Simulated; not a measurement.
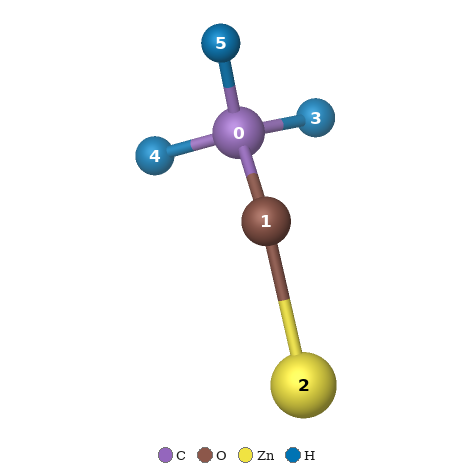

The structure as it stands in the input. Atoms are numbered from 0, in the order of the input.

Input:

```yaml
crystal:
  periodic: [false, false, false]
  atoms:
    - {symbol: C, position_ang: [0.394490, -0.135182, 0.282972]}
    - {symbol: O, position_ang: [-0.790504, 0.565496, 0.043728]}
    - {symbol: Zn, position_ang: [-1.774371, 0.487548, -1.495631]}
    - {symbol: H, position_ang: [0.266444, -1.226152, 0.243345]}
    - {symbol: H, position_ang: [1.201617, 0.131966, -0.413703]}
    - {symbol: H, position_ang: [0.744524, 0.112325, 1.293087]}
basis:
  gaussian: {orbitals: "6-31G*"}
magnetization: {spin_polarized: false, initial_magnetization: 1}
hamiltonian: {xc: {name: PBE}}
md: {timestep: 0.5 fs, n_steps: 50, ensemble: nve, temperature: 700, initial_velocities: maxwell_boltzmann, seed: 9}
```

It was started with:

```sh
dft run in.yaml --threads 4 --pin off --events-out ev --progress --plain --max-ram 10444MiB
```

Output (its end):

```
mean field -51531.09776220 eV, -1893.7329137283 hartree, gradient 2.6e-5 eV, S^2 0.750000; 3 other end points of the search recorded, 0 dependent functions left out
the calculation of the forces begins
reference -51531.09779625 eV, -1893.7329149795 hartree; 24, 23 occupied and 48, 49 virtual orbitals, 820 factors
md step    50: t =    25.00 fs  T =   256.1 K  F+E_penalty+E_count = -51531.09776220 eV  E_kin = 0.132402 eV  conserved = -51530.96536061 eV  (77 SCF iters)
Total energy: -51531.09779625 eV, -1893.7329149795 hartree
Atom 0 at     0.358727    -0.127990     0.247975 Å, force     1.423563     3.570665     1.039576 eV/Å
Atom 1 at    -0.825150     0.555168     0.011059 Å, force    -0.569106     0.835423     0.231680 eV/Å
Atom 2 at    -1.758165     0.486437    -1.479481 Å, force    -0.271244    -0.013120    -0.445769 eV/Å
Atom 3 at     0.195229    -1.123807     0.210073 Å, force    -0.351246    -4.077702     0.353294 eV/Å
Atom 4 at     1.171123     0.081163    -0.466313 Å, force     0.218062     0.279899    -0.307719 eV/Å
Atom 5 at     0.771167     0.211063     1.267012 Å, force    -0.450029    -0.595165    -0.871063 eV/Å
Dipole moment:     0.063647    -0.131595    -0.163924 e Å
```

The calculation finished and met its thresholds.

The run behind this (6 atoms in its input) took 22 s of wall time on 4 threads of Intel Xeon 6975P-C. The host was shared with other jobs. The program was a development build.
